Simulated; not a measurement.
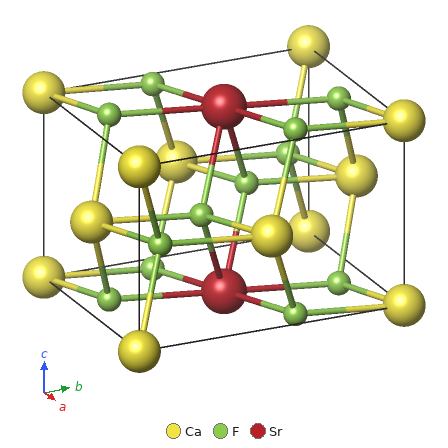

System: SrCa₃F₈, space group Cmmm (No. 65) (cell built by us, not taken from a database). The picture shows the cell.

The given structure:
```
CELL_PARAMETERS angstrom
3.90578 -5.53789 0.00000
3.90578 5.53789 0.00000
0.00000 0.00000 3.90869
ATOMIC_POSITIONS crystal
Ca 0.00000 0.00000 0.00000
F 0.36678 0.63322 0.50000
F 0.12317 0.87683 0.50000
Ca 0.50000 0.00000 0.50000
F 0.88650 0.63034 0.00000
F 0.63034 0.88650 0.00000
Ca 0.00000 0.50000 0.50000
F 0.36966 0.11350 0.00000
F 0.11350 0.36966 0.00000
Sr 0.50000 0.50000 0.00000
F 0.87683 0.12317 0.50000
F 0.63322 0.36678 0.50000
```

How it was computed, with an electronic-structure code: Born effective charges by linear response at the zone centre, in units of the proton charge, Cartesian axes of the given cell; DFT, r2SCAN, plane waves, PAW. Level: r2SCAN, no spin polarisation.

- periodic directions: 3
- potentials: PAW
- wave cutoff: 500 eV
- k mesh: 4×4×6

Predict the mean Born effective charge of each atom. The cases: Ca 1; F 1; F 2; Ca 2; F 3; F 4; Ca 3; F 5; F 6; Sr; F 7; F 8.

The largest in size is that of Sr, 2.40 e, and the charges add up to 0.00 e. The diagonal components of each atom differ by at most 0.05 e.

| atom | mean Born effective charge (e) | Born charge xx (e) | Born charge zz (e) |
| --- | --- | --- | --- |
| Ca 1 | 2.34 | 2.327 | 2.337 |
| F 1 | −1.19 | −1.188 | −1.187 |
| F 2 | −1.17 | −1.169 | −1.175 |
| Ca 2 | 2.35 | 2.364 | 2.357 |
| F 3 | −1.18 | −1.182 | −1.175 |
| F 4 | −1.18 | −1.182 | −1.175 |
| Ca 3 | 2.35 | 2.364 | 2.357 |
| F 5 | −1.18 | −1.182 | −1.175 |
| F 6 | −1.18 | −1.182 | −1.175 |
| Sr | 2.40 | 2.390 | 2.374 |
| F 7 | −1.17 | −1.169 | −1.175 |
| F 8 | −1.19 | −1.188 | −1.187 |

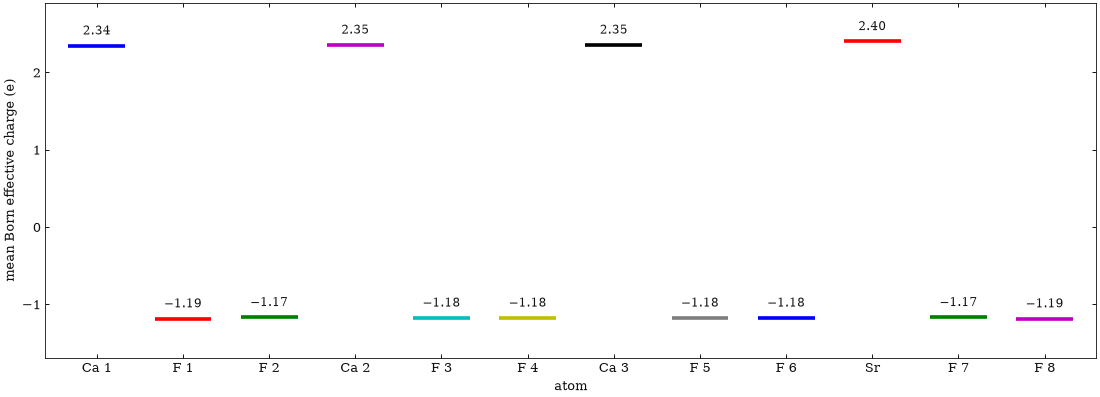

Caveats: empty bands loosely converged; reference bands not vouched for.

Time and hardware: the run behind this (12 atoms in its input) took 58 s of wall time on one NVIDIA H100 GPU, with 2 threads of AMD EPYC 7R13 (Zen 3). The host was shared, and the program was a development build.
